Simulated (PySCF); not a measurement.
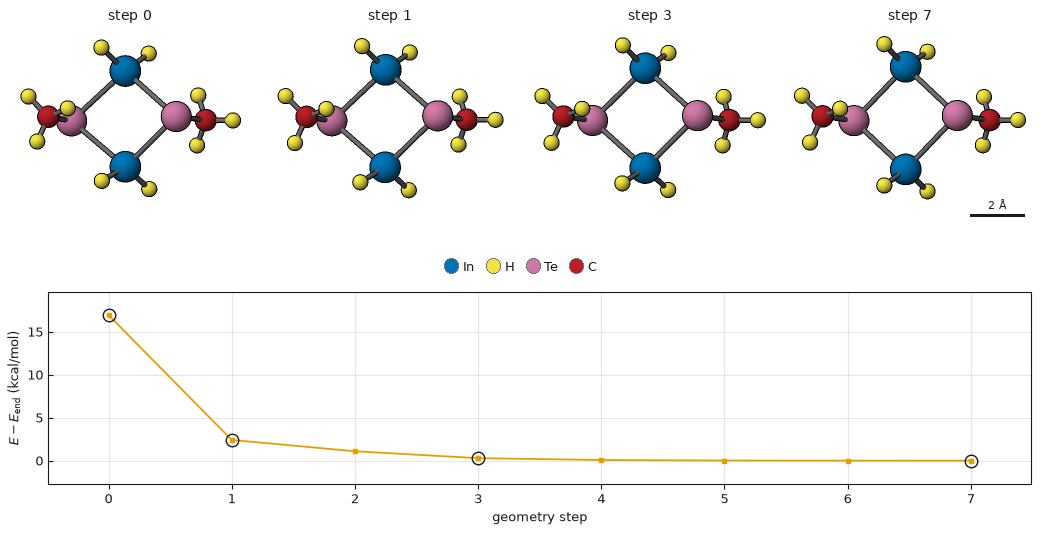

Frames of a relaxation of C$_{2}$H$_{10}$In$_{2}$Te$_{2}$, marked on the history of the run. The picture is a ball-and-stick view, seen from a free direction.

The start comes from GFN2-xTB. Its atoms were then displaced at random by about 0.03 Å.

All numbers below come from PBE0-D3(BJ)/def2-SVP geometry optimisation, gas phase (PySCF). 

Question: What happens along the run?

Answer: The atom that moves furthest after the best rigid fit is an H atom (0.31 Å). By element the largest moves are H 0.31 Å, Te 0.24 Å, C 0.22 Å, In 0.16 Å. Near-neighbour distances that change, for instance: H–In 1.617 → 1.726 Å, C–Te 2.257 → 2.170 Å, C–H 1.180 → 1.097 Å, H–In 1.649 → 1.727 Å. Bond angles that change, for instance: In–Te–C 83.5° → 93.9°, In–Te–C 84.7° → 94.3°, C–Te–In 85.9° → 94.7°. After 7 geometry steps the energy has fallen by 17.0 kcal/mol. Cost: 3.4 min on 1 thread of Intel(R) Xeon(R) 6975P-C, with other jobs on the host. From step 0 to 1: an H atom moves most (0.16 Å), energy −14.5 kcal/mol. From step 1 to 3: H atoms move most (0.17 Å), energy −2.12 kcal/mol. From step 3 to 7: an H atom moves most (0.12 Å), energy −0.29 kcal/mol.
